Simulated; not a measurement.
**Nudged elastic band of BN$_{2}$H$_{6}$**

- system: BN$_{2}$H$_{6}$, multiplicity 2
- method: UKS PBE/6-31G*

It belongs to a series of runs on one base structure; here: band between the two ends. Figures and captions count atoms from 1; the log counts them from 0 in places.

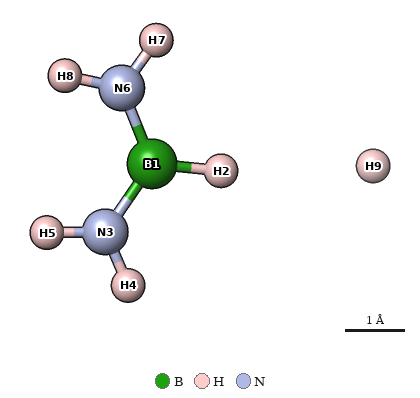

The structure as given in the input (ball-and-stick view, seen at a tilt; atoms are numbered from 1 in the order of the input).

## Key numbers

- outcome: converged
- highest image above the start: 0.252 eV
- highest image above the end: 0.108 eV
- hardware: 1 thread of Arm Neoverse V2, 24 GiB of memory available, shared host
- wall time: 5.9 min
- peak memory: 0.13 GiB

Whether the highest image is a saddle point, and of what order, was not checked.

## Input file
```yaml
crystal:
  periodic: [false, false, false]
  atoms:
    - { symbol: B, position_ang: [0.024234, -0.102332, -0.261761] }
    - { symbol: H, position_ang: [0.043865, -0.505985, 0.878277] }
    - { symbol: "N", position_ang: [1.262573, 0.079836, -0.936535] }
    - { symbol: H, position_ang: [2.150446, -0.117962, -0.487774] }
    - { symbol: H, position_ang: [1.358887, 0.414351, -1.892487] }
    - { symbol: "N", position_ang: [-1.236029, 0.169393, -0.861645] }
    - { symbol: H, position_ang: [-2.107488, 0.031963, -0.361104] }
    - { symbol: H, position_ang: [-1.365233, 0.510039, -1.811499] }
    - { symbol: H, position_ang: [-0.131255, -0.479304, 3.864527] }
magnetization:
  spin_polarized: true
  initial_magnetization: 1
basis:
  gaussian: { orbitals: "6-31G*" }
hamiltonian:
  xc: pbe
neb:
  order_check: false
  images: 8
  f_tol: 0.03
  max_iterations: 60
  climbing: false
  final_atoms:
    - { symbol: B, position_ang: [0.00831713, 0.01185373, -0.38590529] }
    - { symbol: H, position_ang: [-0.01007945, -0.50068909, 2.31222453] }
    - { symbol: "N", position_ang: [1.27159069, 0.10117448, -1.00735419] }
    - { symbol: H, position_ang: [2.13571383, -0.04934373, -0.49704158] }
    - { symbol: H, position_ang: [1.42056036, 0.32780738, -1.99462708] }
    - { symbol: "N", position_ang: [-1.26227577, 0.19901638, -0.96948753] }
    - { symbol: H, position_ang: [-2.11980671, 0.11454434, -0.4334873] }
    - { symbol: H, position_ang: [-1.42283272, 0.43721668, -1.95221373] }
    - { symbol: H, position_ang: [-0.02118736, -0.64158118, 3.05789118] }
  initial_path:
    images:
      - { positions_ang: [[0.024234, -0.102332, -0.261761], [0.043865, -0.505985, 0.878277], [1.262573, 0.079836, -0.936535], [2.150446, -0.117962, -0.487774], [1.358887, 0.414351, -1.892487], [-1.236029, 0.169393, -0.861645], [-2.107488, 0.031963, -0.361104], [-1.365233, 0.510039, -1.811499], [-0.131255, -0.479304, 3.864527]] }
      - { positions_ang: [[0.01918196, -0.08132725, -0.20362575], [0.03676043, -0.40730857, 1.00283596], [1.27929193, 0.05998803, -0.9029576], [2.06837483, -0.29791068, -0.61830572], [1.45877725, 0.5239683, -1.70143215], [-1.26046636, 0.14333324, -0.83988658], [-2.0909253, -0.14221563, -0.4342678], [-1.41309066, 0.59604757, -1.71101319], [-0.09790408, -0.39457601, 3.53865184]] }
      - { positions_ang: [[0.01412993, -0.06032249, -0.1454905], [0.02965585, -0.30863215, 1.12739492], [1.29601086, 0.04014006, -0.86938021], [1.98630366, -0.47785937, -0.74883744], [1.5586675, 0.63358561, -1.5103773], [-1.28490373, 0.11727349, -0.81812817], [-2.0743626, -0.31639426, -0.5074316], [-1.46094832, 0.68205614, -1.61052739], [-0.06455316, -0.30984803, 3.21277668]] }
      - { positions_ang: [[0.00907789, -0.03931774, -0.08735525], [0.02255128, -0.20995572, 1.25195388], [1.31272979, 0.02029209, -0.83580281], [1.90423249, -0.65780805, -0.87936916], [1.65855775, 0.74320291, -1.31932245], [-1.30934109, 0.09121373, -0.79636975], [-2.0577999, -0.49057289, -0.58059539], [-1.50880598, 0.7680647, -1.51004158], [-0.03120224, -0.22512004, 2.88690152]] }
      - { positions_ang: [[0.00402585, -0.01831298, -0.02922001], [0.01544671, -0.11127929, 1.37651284], [1.32944872, 0.00044412, -0.80222541], [1.82216132, -0.83775673, -1.00990088], [1.758448, 0.85282021, -1.1282676], [-1.33377845, 0.06515398, -0.77461134], [-2.0412372, -0.66475152, -0.65375919], [-1.55666364, 0.85407327, -1.40955577], [0.00214869, -0.14039205, 2.56102636]] }
      - { positions_ang: [[0.00225731, -0.00562568, -0.04301382], [0.00945288, -0.11069086, 1.53584034], [1.33045069, 0.00281506, -0.81009421], [1.82052441, -0.83013248, -1.01093061], [1.7653006, 0.84320426, -1.1396165], [-1.33669476, 0.06844546, -0.78659384], [-2.04260594, -0.65557582, -0.66180178], [-1.56306361, 0.8459819, -1.42519074], [0.01437842, -0.15842285, 2.47140016]] }
      - { positions_ang: [[0.00377227, -0.00125582, -0.12873668], [0.0045698, -0.20819041, 1.72993639], [1.31573569, 0.02740492, -0.85940921], [1.89932176, -0.63493529, -0.88245835], [1.67911554, 0.71435504, -1.35336914], [-1.31809001, 0.10108819, -0.83231726], [-2.06190613, -0.46304578, -0.60472316], [-1.52800589, 0.74379059, -1.55694649], [0.00548698, -0.27921243, 2.61802291]] }
      - { positions_ang: [[0.00528722, 0.00311403, -0.21445955], [-0.00031328, -0.30568997, 1.92403244], [1.30102069, 0.05199477, -0.9087242], [1.97811912, -0.43973811, -0.7539861], [1.59293048, 0.58550582, -1.56712179], [-1.29948527, 0.13373092, -0.87804068], [-2.08120632, -0.27051574, -0.54764454], [-1.49294817, 0.64159929, -1.68870224], [-0.00340447, -0.40000202, 2.76464567]] }
      - { positions_ang: [[0.00680217, 0.00748388, -0.30018242], [-0.00519636, -0.40318953, 2.11812848], [1.28630569, 0.07658463, -0.9580392], [2.05691648, -0.24454092, -0.62551384], [1.50674542, 0.4566566, -1.78087443], [-1.28088052, 0.16637365, -0.92376411], [-2.10050651, -0.0779857, -0.49056592], [-1.45789044, 0.53940798, -1.82045798], [-0.01229592, -0.5207916, 2.91126842]] }
      - { positions_ang: [[0.00831713, 0.01185373, -0.38590529], [-0.01007945, -0.50068909, 2.31222453], [1.27159069, 0.10117448, -1.00735419], [2.13571383, -0.04934373, -0.49704158], [1.42056036, 0.32780738, -1.99462708], [-1.26227577, 0.19901638, -0.96948753], [-2.11980671, 0.11454434, -0.4334873], [-1.42283272, 0.43721668, -1.95221373], [-0.02118736, -0.64158118, 3.05789118]] }
```

Launch command:
```bash
dft run input.yaml --threads 1 --pin off --max-ram 2048MiB --backend cpu --events-out ev --progress --plain --runs-dir out
```

## The program's output
```
Engine: dft, aarch64-unknown-linux-gnu
Functional definition: PBE
  parameter kappa = 0.804
  parameter beta = 0.06672455060314922
  exchange = pbe_x(kappa = kappa, mu = beta*pi^2/3)
  correlation = pbe_c(beta = beta)
777 factors; their error is unknown
mean field evaluation 1: about -3737.1613 eV, gradient 5.3e1 eV
mean field evaluation 2: about -3718.6427 eV, gradient 8.1e1 eV
mean field evaluation 4: about -3748.1780 eV, gradient 3.0e0 eV
mean field evaluation 8: about -3748.1881 eV, gradient 2.4e-2 eV
mean field -3748.18808750 eV, -137.7433716025 hartree, gradient 2.8e-5 eV, S^2 0.750003; 0 other end points of the search recorded, 0 dependent functions left out
the calculation of the forces begins
reference -3748.18812090 eV, -137.7433728298 hartree; 13, 12 occupied and 44, 45 virtual orbitals, 777 factors
777 factors; their error is unknown
mean field evaluation 16: about -3736.9897 eV, gradient 5.3e1 eV
mean field evaluation 32: about -3748.0441 eV, gradient 4.8e-6 eV
mean field -3748.04411561 eV, -137.7380807332 hartree, gradient 4.9e-6 eV, S^2 0.752912; 0 other end points of the search recorded, 0 dependent functions left out
[... from here on the field's lines of each further geometry are left out, up to the last ...]
NEB iter   1: max|band force component| = 1.260e1 eV/Å  barrier→ = 2.3958 eV  barrier← = 2.2518 eV  Δτ_max = 0.1985 Å  (309 SCF iters)
NEB iter   2: max|band force component| = 2.331e0 eV/Å  barrier→ = 1.5767 eV  barrier← = 1.4327 eV  Δτ_max = 0.1996 Å  (263 SCF iters)
NEB iter   3: max|band force component| = 1.466e0 eV/Å  barrier→ = 1.0064 eV  barrier← = 0.8625 eV  Δτ_max = 0.1956 Å  (258 SCF iters)
NEB iter   4: max|band force component| = 6.022e-1 eV/Å  barrier→ = 0.7197 eV  barrier← = 0.5757 eV  Δτ_max = 0.1978 Å  (238 SCF iters)
NEB iter   5: max|band force component| = 8.227e-1 eV/Å  barrier→ = 0.5049 eV  barrier← = 0.3609 eV  Δτ_max = 0.0995 Å  (244 SCF iters)
NEB iter   6: max|band force component| = 4.822e-1 eV/Å  barrier→ = 0.4014 eV  barrier← = 0.2574 eV  Δτ_max = 0.0869 Å  (246 SCF iters)
NEB iter   7: max|band force component| = 6.842e-1 eV/Å  barrier→ = 0.3296 eV  barrier← = 0.1857 eV  Δτ_max = 0.0438 Å  (238 SCF iters)
NEB iter   8: max|band force component| = 3.235e-1 eV/Å  barrier→ = 0.3173 eV  barrier← = 0.1734 eV  Δτ_max = 0.0877 Å  (230 SCF iters)
NEB iter   9: max|band force component| = 2.916e-1 eV/Å  barrier→ = 0.3201 eV  barrier← = 0.1762 eV  Δτ_max = 0.0881 Å  (239 SCF iters)
NEB iter  10: max|band force component| = 3.104e-1 eV/Å  barrier→ = 0.3071 eV  barrier← = 0.1631 eV  Δτ_max = 0.0443 Å  (235 SCF iters)
NEB iter  11: max|band force component| = 2.248e-1 eV/Å  barrier→ = 0.2815 eV  barrier← = 0.1375 eV  Δτ_max = 0.0443 Å  (225 SCF iters)
NEB iter  12: max|band force component| = 2.217e-1 eV/Å  barrier→ = 0.2574 eV  barrier← = 0.1134 eV  Δτ_max = 0.0440 Å  (230 SCF iters)
NEB iter  13: max|band force component| = 1.949e-1 eV/Å  barrier→ = 0.2480 eV  barrier← = 0.1040 eV  Δτ_max = 0.0444 Å  (233 SCF iters)
NEB iter  14: max|band force component| = 5.621e-1 eV/Å  barrier→ = 0.2528 eV  barrier← = 0.1089 eV  Δτ_max = 0.0220 Å  (227 SCF iters)
NEB iter  15: max|band force component| = 1.834e-1 eV/Å  barrier→ = 0.2533 eV  barrier← = 0.1093 eV  Δτ_max = 0.0441 Å  (239 SCF iters)
NEB iter  16: max|band force component| = 1.405e-1 eV/Å  barrier→ = 0.2477 eV  barrier← = 0.1037 eV  Δτ_max = 0.0444 Å  (228 SCF iters)
NEB iter  17: max|band force component| = 1.645e-1 eV/Å  barrier→ = 0.2646 eV  barrier← = 0.1206 eV  Δτ_max = 0.0224 Å  (230 SCF iters)
NEB iter  18: max|band force component| = 1.204e-1 eV/Å  barrier→ = 0.2603 eV  barrier← = 0.1163 eV  Δτ_max = 0.0447 Å  (234 SCF iters)
NEB iter  19: max|band force component| = 2.383e-1 eV/Å  barrier→ = 0.2612 eV  barrier← = 0.1172 eV  Δτ_max = 0.0221 Å  (229 SCF iters)
NEB iter  20: max|band force component| = 6.030e-2 eV/Å  barrier→ = 0.2646 eV  barrier← = 0.1207 eV  Δτ_max = 0.0439 Å  (225 SCF iters)
NEB iter  21: max|band force component| = 9.265e-2 eV/Å  barrier→ = 0.2638 eV  barrier← = 0.1199 eV  Δτ_max = 0.0221 Å  (229 SCF iters)
NEB iter  22: max|band force component| = 4.257e-2 eV/Å  barrier→ = 0.2619 eV  barrier← = 0.1179 eV  Δτ_max = 0.0435 Å  (241 SCF iters)
NEB iter  23: max|band force component| = 5.251e-2 eV/Å  barrier→ = 0.2551 eV  barrier← = 0.1111 eV  Δτ_max = 0.0220 Å  (238 SCF iters)
NEB iter  24: max|band force component| = 3.425e-1 eV/Å  barrier→ = 0.2509 eV  barrier← = 0.1069 eV  Δτ_max = 0.0111 Å  (225 SCF iters)
the calculation of the forces begins
reference -3748.03575863 eV, -137.7377736197 hartree; 13, 12 occupied and 44, 45 virtual orbitals, 777 factors
777 factors; their error is unknown
mean field -3747.93599650 eV, -137.7341074289 hartree, gradient 1.4e-5 eV, S^2 0.755480; 1 other end points of the search recorded, 0 dependent functions left out
the calculation of the forces begins
reference -3747.93602368 eV, -137.7341084279 hartree; 13, 12 occupied and 44, 45 virtual orbitals, 777 factors
NEB iter  25: max|band force component| = 2.925e-2 eV/Å  barrier→ = 0.2521 eV  barrier← = 0.1081 eV  Δτ_max = 0.0000 Å  (436 SCF iters)
```

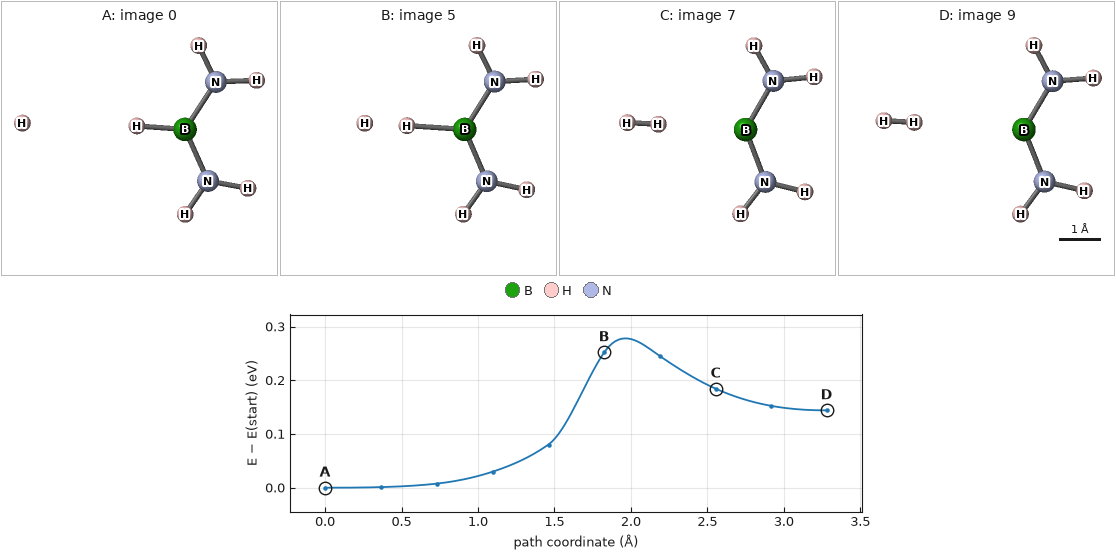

Images of the last band (counted from 0; ball-and-stick, seen on its broad side) above the energy along the path; the line is a cubic interpolation that uses the forces. The highest image is number 5, 0.252 eV above the start and 0.108 eV above the end; the end lies 0.144 eV above the start. The path is 3.28 Å long. The band converged in 25 iterations.

```
Total energy: -3747.93602368 eV, -137.7341084279 hartree
Atom 0 at     0.005262    -0.031610    -0.105917 Å, force    -0.003397    -0.038950     0.167502 eV/Å
Atom 1 at    -0.001220    -0.398549     1.294100 Å, force     0.009315     0.125501    -0.500764 eV/Å
Atom 2 at     1.258928     0.071716    -0.758782 Å, force    -0.007986    -0.026378     0.097417 eV/Å
Atom 3 at     2.133742    -0.116509    -0.280221 Å, force     0.002331    -0.005523     0.042515 eV/Å
Atom 4 at     1.392134     0.327614    -1.739141 Å, force    -0.077731    -0.021138     0.081683 eV/Å
Atom 5 at    -1.252907     0.204182    -0.713668 Å, force     0.011580    -0.022244     0.101053 eV/Å
Atom 6 at    -2.122035     0.118828    -0.196886 Å, force    -0.010493    -0.004461     0.032310 eV/Å
Atom 7 at    -1.395349     0.482954    -1.686274 Å, force     0.073324    -0.030445     0.075211 eV/Å
Atom 8 at    -0.018555    -0.658628     2.316786 Å, force     0.003056     0.023637    -0.096927 eV/Å
Dipole moment:     0.001537     0.144582    -0.542869 e Å
this run last wrote the band of iteration 25 to [file]
```

## The last band as extended XYZ (Å, eV, eV/Å)
```
9
Properties=species:S:1:pos:R:3:forces:R:3 image=0 energy=-3748.18809
B     0.0242   -0.1023   -0.2618    0.0005   0.0091  -0.0051
H     0.0439   -0.5060    0.8783    0.0001  -0.0011   0.0034
N     1.2626    0.0798   -0.9365    0.0005  -0.0026   0.0007
H     2.1504   -0.1180   -0.4878   -0.0030  -0.0013   0.0000
H     1.3589    0.4144   -1.8925   -0.0007   0.0003   0.0005
N    -1.2360    0.1694   -0.8616   -0.0015  -0.0038   0.0017
H    -2.1075    0.0320   -0.3611    0.0038  -0.0010  -0.0004
H    -1.3652    0.5100   -1.8115    0.0004   0.0010  -0.0007
H    -0.1313   -0.4793    3.8645    0.0000  -0.0005  -0.0002
9
Properties=species:S:1:pos:R:3:forces:R:3 image=1 energy=-3748.18702
B     0.0277   -0.0479   -0.2184   -0.0002  -0.0033  -0.0009
H     0.0529   -0.3521    0.9525    0.0006   0.0023  -0.0070
N     1.2629    0.0719   -0.9123   -0.0008   0.0007   0.0022
H     2.1520   -0.0890   -0.4516    0.0003   0.0002  -0.0017
H     1.3557    0.3222   -1.8940    0.0002   0.0002  -0.0014
N    -1.2359    0.1711   -0.8323   -0.0005   0.0010   0.0012
H    -2.1037    0.0804   -0.3153    0.0004  -0.0001  -0.0009
H    -1.3712    0.4307   -1.8066    0.0008   0.0001  -0.0010
H    -0.1405   -0.5873    3.6080   -0.0007  -0.0012   0.0096
9
Properties=species:S:1:pos:R:3:forces:R:3 image=2 energy=-3748.18050
B     0.0154   -0.0118   -0.1771    0.0002  -0.0034   0.0083
H     0.0280   -0.2603    1.0077    0.0004   0.0038  -0.0158
N     1.2587    0.0690   -0.8614    0.0001   0.0001  -0.0089
H     2.1411   -0.0806   -0.3842   -0.0009   0.0011  -0.0006
H     1.3645    0.2672   -1.8536   -0.0009   0.0015  -0.0036
N    -1.2421    0.1837   -0.8106    0.0033   0.0025  -0.0061
H    -2.1138    0.1238   -0.2955    0.0001   0.0000  -0.0022
H    -1.3690    0.3987   -1.7968   -0.0008   0.0007  -0.0033
H    -0.0829   -0.6898    3.3015   -0.0014  -0.0062   0.0324
9
Properties=species:S:1:pos:R:3:forces:R:3 image=3 energy=-3748.15824
B     0.0063   -0.0162   -0.1446   -0.0017  -0.0061   0.0012
H     0.0103   -0.2939    1.0359   -0.0002   0.0019  -0.0106
N     1.2576    0.0693   -0.8115   -0.0037   0.0087  -0.0138
H     2.1308   -0.0916   -0.3209    0.0006   0.0030  -0.0126
H     1.3815    0.2983   -1.7948   -0.0004   0.0005  -0.0121
N    -1.2495    0.1989   -0.7728    0.0112   0.0105  -0.0166
H    -2.1191    0.1335   -0.2545   -0.0008   0.0022  -0.0121
H    -1.3780    0.4446   -1.7514   -0.0031  -0.0004  -0.0096
H    -0.0400   -0.7430    2.9446   -0.0018  -0.0203   0.0863
9
Properties=species:S:1:pos:R:3:forces:R:3 image=4 energy=-3748.10773
B     0.0046   -0.0287   -0.1127    0.0050  -0.0026  -0.0053
H     0.0037   -0.3448    1.0776    0.0049   0.0306  -0.1287
N     1.2593    0.0708   -0.7681   -0.0071   0.0051  -0.0009
H     2.1295   -0.1093   -0.2788    0.0008   0.0028  -0.0031
H     1.3896    0.3290   -1.7436   -0.0057  -0.0006  -0.0099
N    -1.2514    0.2086   -0.7286   -0.0004   0.0052  -0.0042
H    -2.1195    0.1229   -0.2104   -0.0004   0.0043  -0.0095
H    -1.3846    0.4792   -1.7004    0.0053  -0.0018  -0.0046
H    -0.0312   -0.7276    2.5951   -0.0025  -0.0430   0.1662
9
Properties=species:S:1:pos:R:3:forces:R:3 image=5 energy=-3747.93600
B     0.0053   -0.0316   -0.1059   -0.0034  -0.0389   0.1675
H    -0.0012   -0.3985    1.2941    0.0093   0.1255  -0.5008
N     1.2589    0.0717   -0.7588   -0.0080  -0.0264   0.0974
H     2.1337   -0.1165   -0.2802    0.0023  -0.0055   0.0425
H     1.3921    0.3276   -1.7391   -0.0777  -0.0211   0.0817
N    -1.2529    0.2042   -0.7137    0.0116  -0.0222   0.1011
H    -2.1220    0.1188   -0.1969   -0.0105  -0.0045   0.0323
H    -1.3953    0.4830   -1.6863    0.0733  -0.0304   0.0752
H    -0.0186   -0.6586    2.3168    0.0031   0.0236  -0.0969
9
Properties=species:S:1:pos:R:3:forces:R:3 image=6 energy=-3747.94326
B     0.0065   -0.0078   -0.2111   -0.0013   0.0091  -0.0338
H    -0.0025   -0.4311    1.6087    0.0030  -0.0421   0.1831
N     1.2721    0.0718   -0.8213    0.0189   0.0083  -0.0565
H     2.1302   -0.1108   -0.3105   -0.0107   0.0012   0.0006
H     1.4317    0.3020   -1.8045    0.0214   0.0089  -0.0345
N    -1.2676    0.2072   -0.7694   -0.0046   0.0075  -0.0404
H    -2.1166    0.1194   -0.2196    0.0046   0.0030  -0.0134
H    -1.4424    0.4585   -1.7447   -0.0289   0.0102  -0.0297
H    -0.0115   -0.6091    2.4025   -0.0025  -0.0061   0.0247
9
Properties=species:S:1:pos:R:3:forces:R:3 image=7 energy=-3748.00371
B     0.0086    0.0052   -0.2805   -0.0005   0.0028  -0.0270
H    -0.0039   -0.4415    1.8569    0.0006  -0.0116   0.0586
N     1.2762    0.0762   -0.8902   -0.0004   0.0024  -0.0172
H     2.1286   -0.0918   -0.3652    0.0009   0.0057  -0.0228
H     1.4452    0.2880   -1.8763    0.0061   0.0061  -0.0248
N    -1.2698    0.2009   -0.8380   -0.0023   0.0063  -0.0251
H    -2.1130    0.1203   -0.2784    0.0029   0.0043  -0.0189
H    -1.4565    0.4363   -1.8156   -0.0055   0.0050  -0.0223
H    -0.0154   -0.5937    2.6172   -0.0019  -0.0210   0.0994
9
Properties=species:S:1:pos:R:3:forces:R:3 image=8 energy=-3748.03573
B     0.0115    0.0193   -0.3321    0.0003   0.0008  -0.0080
H    -0.0091   -0.4655    2.0882   -0.0007  -0.0062   0.0303
N     1.2757    0.0902   -0.9513    0.0016   0.0029  -0.0112
H     2.1355   -0.0574   -0.4326   -0.0004   0.0018  -0.0094
H     1.4333    0.2912   -1.9419   -0.0025   0.0019  -0.0087
N    -1.2651    0.1986   -0.9022   -0.0009   0.0011  -0.0041
H    -2.1132    0.1219   -0.3499   -0.0006   0.0028  -0.0113
H    -1.4440    0.4151   -1.8859    0.0034   0.0015  -0.0102
H    -0.0245   -0.6133    2.8377   -0.0003  -0.0065   0.0326
9
Properties=species:S:1:pos:R:3:forces:R:3 image=9 energy=-3748.04412
B     0.0083    0.0119   -0.3859   -0.0002   0.0035  -0.0155
H    -0.0101   -0.5007    2.3122   -0.0005  -0.0064   0.0168
N     1.2716    0.1012   -1.0074    0.0027   0.0050  -0.0111
H     2.1357   -0.0493   -0.4970   -0.0025   0.0024  -0.0093
H     1.4206    0.3278   -1.9946   -0.0021  -0.0084   0.0289
N    -1.2623    0.1990   -0.9695   -0.0029   0.0052  -0.0120
H    -2.1198    0.1145   -0.4335    0.0024   0.0023  -0.0090
H    -1.4228    0.4372   -1.9522    0.0024  -0.0086   0.0289
H    -0.0212   -0.6416    3.0579    0.0005   0.0051  -0.0176
```
